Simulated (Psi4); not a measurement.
**Single-point calculation, with input and output: C$_{3}$H$_{3}$F$_{3}$**

System: C$_{3}$H$_{3}$F$_{3}$, SMILES FC=C(F)CF.
Method: wB97X-D/def2-SVP, RKS (Psi4 1.11).

The geometry comes from this level: PBE0-D4/def2-TZVP.

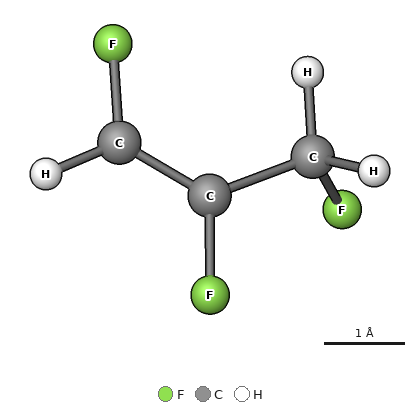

*The structure (ball-and-stick view, seen at a tilt).*

Bond lengths as drawn: C–C 1.32 to 1.48 Å, C–F 1.33 to 1.38 Å and C–H 1.08 to 1.09 Å.

### Input (calc.py)
```python
import psi4

psi4.set_memory('1600 MB')
psi4.set_num_threads(1)
psi4.set_output_file('psi4.out', False)

mol = psi4.geometry("""
F     -1.763900    -1.116100     0.099900
C     -0.618800    -1.106900    -0.581600
C      0.313600    -0.196800    -0.346900
F      1.436400    -0.242200    -1.077100
C      0.268300     0.880400     0.664000
F      0.191400     2.119100     0.055000
H     -0.529300    -1.894100    -1.319400
H      1.180500     0.864700     1.268600
H     -0.604000     0.749500     1.306400
symmetry c1
""")

options = {'basis': 'def2-SVP', 'reference': 'rks', 'scf_type': 'df', 'diis_max_vecs': 4}
psi4.set_options(options)

result, w = psi4.energy("wb97x-d", return_wfn=True)
print('E =', round(result, 9))
```

Launch command:
```bash
python calc.py
```

### The program's output
```
Psi4 1.11 release

   => Loading Basis Set <=

    Name: DEF2-SVP
    Role: ORBITAL
    Keyword: BASIS

   => WB97X-D: Empirical Dispersion <=

    Chai and Head-Gordon Dispersion Correction

        s6 =       1.000000

         ---------------------------------------------------------
                                   SCF
                              RKS Reference
                        1 Threads,   1525 MiB Core
         ---------------------------------------------------------

  ==> Geometry <==

    Molecular point group: c1
    Full point group: C1

    Geometry (in Angstrom), charge = 0, multiplicity = 1:

       Center              X                  Y                   Z               Mass
    ------------   -----------------  -----------------  -----------------  -----------------
         F           -1.732854861840    -1.210792975008     0.302245016183    18.998403162730
         C           -0.587754861840    -1.201592975008    -0.379254983817    12.000000000000
         C            0.344645138160    -0.291492975008    -0.144554983817    12.000000000000
         F            1.467445138160    -0.336892975008    -0.874754983817    18.998403162730
         C            0.299345138160     0.785707024992     0.866345016183    12.000000000000
         F            0.222445138160     2.024407024992     0.257345016183    18.998403162730
         H           -0.498254861840    -1.988792975008    -1.117054983817     1.007825032230
         H            1.211545138160     0.770007024992     1.470945016183     1.007825032230
         H           -0.572954861840     0.654807024992     1.508745016183     1.007825032230

  Running in c1 symmetry.

  Rotational constants: A =      0.16194  B =      0.09020  C =      0.06244 [cm^-1]
  Rotational constants: A =   4854.98327  B =   2704.08731  C =   1871.83605 [MHz]
  Nuclear repulsion =  237.256521874472782

  Charge       = 0
  Multiplicity = 1
  Electrons    = 48
  Nalpha       = 24
  Nbeta        = 24

  ==> Algorithm <==

  SCF Algorithm Type is DF.
  DIIS enabled.
  MOM disabled.
  Fractional occupation disabled.
  Guess Type is SAD.
  Energy threshold   = 1.00e-06
  Density threshold  = 1.00e-06
  Integral threshold = 1.00e-12

  ==> Primary Basis <==

  Basis Set: DEF2-SVP
    Blend: DEF2-SVP
    Number of shells: 45
    Number of basis functions: 99
    Number of Cartesian functions: 105
    Spherical Harmonics?: true
    Max angular momentum: 2

  ==> DFT Potential <==

   => LibXC <=

    Version 7.1.2

   => Composite Functional: WB97X-D <=

    wB97X-D Hyb-GGA Exchange-Correlation Functional

    Deriv               =              1
    GGA                 =           TRUE
    Meta                =          FALSE

    Exchange Hybrid     =           TRUE
    MP2 Hybrid          =          FALSE

   => Exchange-Correlation Functionals <=

    1.0000   wB97X-D range-separated functional

   => Exact (HF) Exchange <=

    0.7780            HF,LR [omega = 0.2000]
    0.2220               HF

   => LibXC Density Thresholds  <==

    XC_HYB_GGA_XC_WB97X_D:  1.00E-14

   => Molecular Quadrature <=

    Radial Scheme          =       TREUTLER
    Pruning Scheme         =           NONE
    Nuclear Scheme         =       TREUTLER

    Blocking Scheme        =         OCTREE
    BS radius alpha        =              1
    Pruning alpha          =              1
    Radial Points          =             75
    Spherical Points       =            302
    Total Points           =         193287
    Total Blocks           =           1490
    Max Points             =            256
    Max Functions          =             97
    Weights Tolerance      =       1.00E-15

   => Loading Basis Set <=

    Name: (DEF2-SVP AUX)
    Role: JKFIT
    Keyword: DF_BASIS_SCF

  ==> Integral Setup <==

  DFHelper Memory: AOs need 0.111 GiB; user supplied 0.694 GiB.
  SCF_SUBTYPE=INCORE selected. In-core MEM_DF algorithm will be used.
  Using in-core AOs.

  ==> MemDFJK: Density-Fitted J/K Matrices <==

    J tasked:                   Yes
    K tasked:                   Yes
    wK tasked:                  Yes
    Omega:                2.000E-01
    Memory [MiB]:               710
    Algorithm:                 Core
    Schwarz Cutoff:           1E-12
    Mask sparsity (%):       3.9588
    Fitting Condition:        1E-10

   => Auxiliary Basis Set <=

  Basis Set: (DEF2-SVP AUX)
    Blend: DEF2-UNIVERSAL-JKFIT
    Number of shells: 168
    Number of basis functions: 510
    Number of Cartesian functions: 606
    Spherical Harmonics?: true
    Max angular momentum: 4

  Cached 100.0% of DFT collocation blocks in 0.424 [GiB].

  Minimum eigenvalue in the overlap matrix is 2.0508693422E-03.
  Reciprocal condition number of the overlap matrix is 3.9460709158E-04.
    Using symmetric orthogonalization.

  ==> Pre-Iterations <==

  SCF Guess: Superposition of Atomic Densities via on-the-fly atomic UHF (no occupation information).

   -------------------------
    Irrep   Nso     Nmo
   -------------------------
     A         99      99
   -------------------------
    Total      99      99
   -------------------------

  ==> Iterations <==

                           Total Energy        Delta E     RMS |[F,P]|

   @DF-RKS iter SAD:  -414.61738900982067   -4.14617e+02   0.00000e+00
   @DF-RKS iter   1:  -415.09337764113087   -4.75989e-01   3.97959e-03 DIIS/ADIIS
   @DF-RKS iter   2:  -415.14006813840115   -4.66905e-02   2.55760e-03 DIIS/ADIIS
   @DF-RKS iter   3:  -415.15924446885532   -1.91763e-02   6.59943e-04 DIIS/ADIIS
   @DF-RKS iter   4:  -415.16060808615407   -1.36362e-03   1.48624e-04 DIIS/ADIIS
   @DF-RKS iter   5:  -415.16070860947519   -1.00523e-04   3.79566e-05 DIIS
   @DF-RKS iter   6:  -415.16071487333932   -6.26386e-06   1.31817e-05 DIIS
   @DF-RKS iter   7:  -415.16071563841865   -7.65079e-07   6.51366e-06 DIIS
   @DF-RKS iter   8:  -415.16071580762036   -1.69202e-07   2.22942e-06 DIIS
   @DF-RKS iter   9:  -415.16071582428179   -1.66614e-08   1.15957e-06 DIIS
   @DF-RKS iter  10:  -415.16071582978782   -5.50602e-09   3.42514e-07 DIIS
  Energy and wave function converged.

  ==> Post-Iterations <==

   Electrons on quadrature grid:
      Ntotal   =   47.9999957187 ; deviation = -4.281e-06

    Orbital Energies [Eh]
    ---------------------

    Doubly Occupied:

       1A    -24.846997     2A    -24.837700     3A    -24.800979
       4A    -10.397214     5A    -10.393876     6A    -10.391494
       7A     -1.334938     8A     -1.325323     9A     -1.281036
      10A     -0.906049    11A     -0.814893    12A     -0.704886
      13A     -0.659973    14A     -0.645752    15A     -0.608637
      16A     -0.589956    17A     -0.577419    18A     -0.573631
      19A     -0.551630    20A     -0.517279    21A     -0.494047
      22A     -0.441549    23A     -0.438036    24A     -0.350554

    Virtual:

      25A      0.063692    26A      0.148105    27A      0.166316
      28A      0.185614    29A      0.202536    30A      0.240462
      31A      0.285202    32A      0.337968    33A      0.436074
      34A      0.473199    35A      0.527302    36A      0.537752
      37A      0.581262    38A      0.583005    39A      0.606227
      40A      0.665936    41A      0.691082    42A      0.715593
      43A      0.720367    44A      0.728862    45A      0.748448
      46A      0.859108    47A      0.874575    48A      0.922277
      49A      1.183068    50A      1.198976    51A      1.226645
      52A      1.253782    53A      1.277378    54A      1.314692
      55A      1.385998    56A      1.420417    57A      1.450920
      58A      1.484927    59A      1.519716    60A      1.541714
      61A      1.651885    62A      1.682878    63A      1.749049
      64A      1.782093    65A      1.806670    66A      1.818613
      67A      1.852264    68A      1.898782    69A      1.944329
      70A      1.950891    71A      2.003611    72A      2.024601
      73A      2.075153    74A      2.163104    75A      2.206867
      76A      2.270805    77A      2.352971    78A      2.389202
      79A      2.507713    80A      2.634023    81A      2.727361
      82A      2.850250    83A      2.905875    84A      2.991792
      85A      3.138779    86A      3.157129    87A      3.175291
      88A      3.179307    89A      3.212202    90A      3.234724
      91A      3.375431    92A      3.395901    93A      3.452480
      94A      3.458955    95A      3.567571    96A      3.581387
      97A      3.849556    98A      3.898271    99A      3.980377

    Final Occupation by Irrep:
              A
    DOCC [    24 ]
    NA   [    24 ]
    NB   [    24 ]

  @DF-RKS Final Energy:  -415.16071582978782

   => Energetics <=

    Nuclear Repulsion Energy =            237.2565218744727815
    One-Electron Energy =               -1044.5514615514093748
    Two-Electron Energy =                 426.3208006591008257
    DFT Exchange-Correlation Energy =     -34.1839026456874464
    Empirical Dispersion Energy =          -0.0026741662646032
    VV10 Nonlocal Energy =                  0.0000000000000000
    Total Energy =                       -415.1607158297878186

Computation Completed

Properties will be evaluated at   0.000000,   0.000000,   0.000000 [a0]

Properties computed using the SCF density matrix

 Multipole Moments:

 ------------------------------------------------------------------------------------
     Multipole            Electronic (a.u.)      Nuclear  (a.u.)        Total (a.u.)
 ------------------------------------------------------------------------------------

 L = 1.  Multiply by 2.5417464519 to convert [e a0] to [Debye]
 Dipole X            :         -0.1733261            0.1720910           -0.0012351
 Dipole Y            :          0.3671076           -0.9784299           -0.6113223
 Dipole Z            :         -1.6915401            2.0434757            0.3519356
 Magnitude           :                                                    0.7053901

 ------------------------------------------------------------------------------------

	total time  =          6 seconds =       0.10 minutes
```

### Standard output
```
E = -415.16071583
```

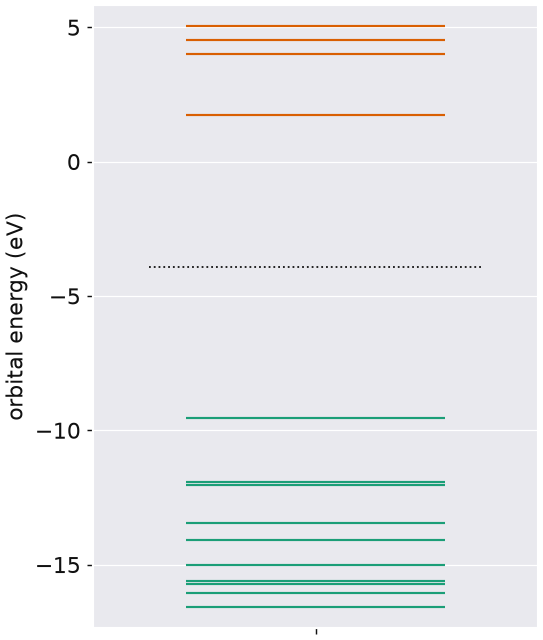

*Orbital energies near the frontier; the dotted line parts filled from empty levels, and levels within 0.02 eV of each other stand side by side.*

Highest filled −9.54 eV, lowest empty 1.73 eV, 11.27 eV apart.

### Key numbers

- outcome: converged
- total energy: −415.160716 hartree
- dispersion energy: −0.002674 hartree
- basis functions: 99
- HOMO: −9.54 eV
- LUMO: 1.73 eV
- dipole moment: 1.79 D
- hardware: 1 thread of AMD EPYC (Zen 5), 64 GiB of memory available, shared host
- wall time: 7.2 s
- peak memory: 0.76 GiB
